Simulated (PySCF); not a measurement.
Atomic calculation, with input and output: P

System: P, configuration 1s2 2s2 2p6 3s2 3p2 3d1, multiplicity 4.
Method: unrestricted PBE, aug-cc-pCVTZ-DK, spin-free X2C-1e, Gaussian nucleus (PySCF).

Input:
```python
from pyscf import gto, scf, dft, mp, cc
import basis_set_exchange as bse
mol = gto.M(atom="P 0 0 0", charge=0, spin=3, symmetry="D2h",
            basis=gto.basis.parse(bse.get_basis("aug-cc-pCVTZ-DK", elements=["P"], fmt="nwchem")),
            nucmod="G")
mf = dft.UKS(mol, xc="PBE").sfx2c1e()
mf.irrep_nelec = {'Ag': (4, 3), 'B1u': (1, 1), 'B2u': (2, 1), 'B3u': (2, 1)}
mf.kernel()
```

The script is an equivalent of what the driver set up; the driver started from orbitals of its own, so the log can be shorter than this script's would be, and it computed the properties (radii, ⟨L²⟩, response) afterwards. It held the occupations shell by shell, which the script's counts by irreducible representation don't always enforce.

Hardware: 1 CPU thread, shared host.

Log (extracts):
```
damping factor = 0
level_shift factor = 0
DIIS = <class 'pyscf.scf.diis.CDIIS'>
diis_start_cycle = 1
diis_space = 10
diis_damp = 0
SCF conv_tol = 1e-09
SCF conv_tol_grad = None
number electrons alpha = 9  beta = 6
XC functionals = PBE
    J. P. Perdew, K. Burke, and M. Ernzerhof.,  Phys. Rev. Lett. 77, 3865 (1996)
    J. P. Perdew, K. Burke, and M. Ernzerhof.,  Phys. Rev. Lett. 78, 1396 (1997)
    J. P. Perdew, K. Burke, and M. Ernzerhof.,  Phys. Rev. Lett. 77, 3865 (1996)
    J. P. Perdew, K. Burke, and M. Ernzerhof.,  Phys. Rev. Lett. 78, 1396 (1997)
cycle= 1 E= -341.615434463813  delta_E= -0.00943  |g|= 0.0186  |ddm|= 0.439
cycle= 2 E= -341.615512078365  delta_E= -7.76e-05  |g|= 0.0073  |ddm|= 0.136
cycle= 3 E= -341.615549392457  delta_E= -3.73e-05  |g|= 0.00261  |ddm|= 0.0358
cycle= 4 E= -341.615551018845  delta_E= -1.63e-06  |g|= 0.000255  |ddm|= 0.00456
cycle= 5 E= -341.615551038283  delta_E= -1.94e-08  |g|= 1.84e-05  |ddm|= 0.000983
cycle= 6 E= -341.615551038285  delta_E= -1.65e-12  |g|= 4.62e-06  |ddm|= 0.00018
converged SCF energy = -341.615551038285  <S^2> = 3.7509915  2S+1 = 4.0004957
```

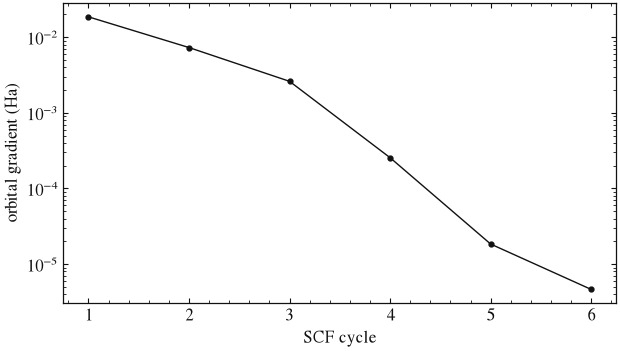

Fig. 1: Convergence: orbital gradient against the SCF cycle. The residual falls at every step. It goes from 0.019 to 4.6×10⁻⁶ in 6 steps.

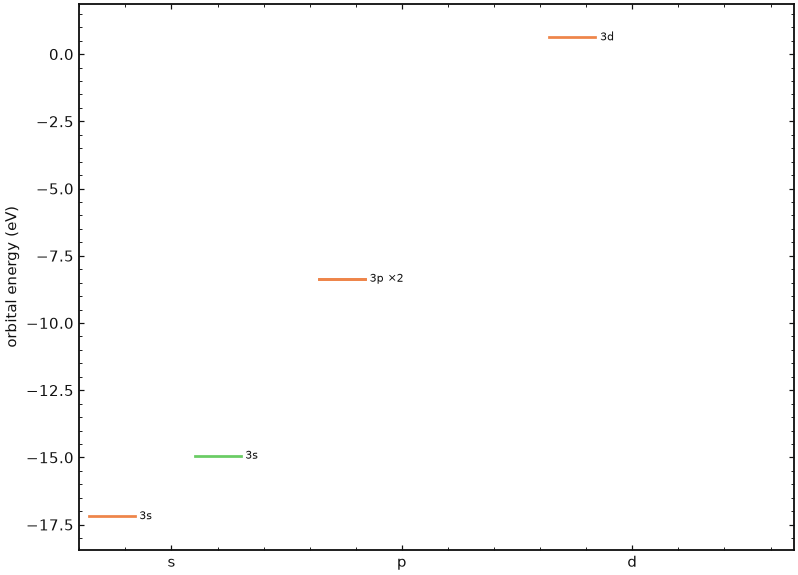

Fig. 2: Orbital energies of the mean field, from the top down to −17.2 eV, by angular momentum, α spin at the left of each column and β at the right; ×n counts the orbitals under one label. Empty levels that the record names by l alone aren't drawn. The highest filled orbital is 3d α at 0.627 eV, the lowest empty one p α at −8.27 eV. A filled level above zero isn't a property of the atom (see the remarks).

Summary:

```tsv
quantity	value
outcome	converged; a filled orbital lies above zero
total energy	−341.615551 hartree
⟨S²⟩	3.751
⟨L²⟩	7.96
SCF iterations	6
CPU time	1.4 s (integrals apart)
```

Remarks:

The highest filled orbital (3d, 0.627 eV) lies above zero. Either the basis lacks functions of the right size for that shell or the functional's self-interaction leaves it unbound, so its level and radius depend on the basis and aren't properties of the atom. The driver held the occupations shell by shell, and empty p and s levels lie below the filled 3d. The script shown fixes the counts by irreducible representation only, so by itself it can fall to another configuration. This is not the ground configuration of the species. ⟨L²⟩ departs from that of the intended term, so the determinant mixes terms.
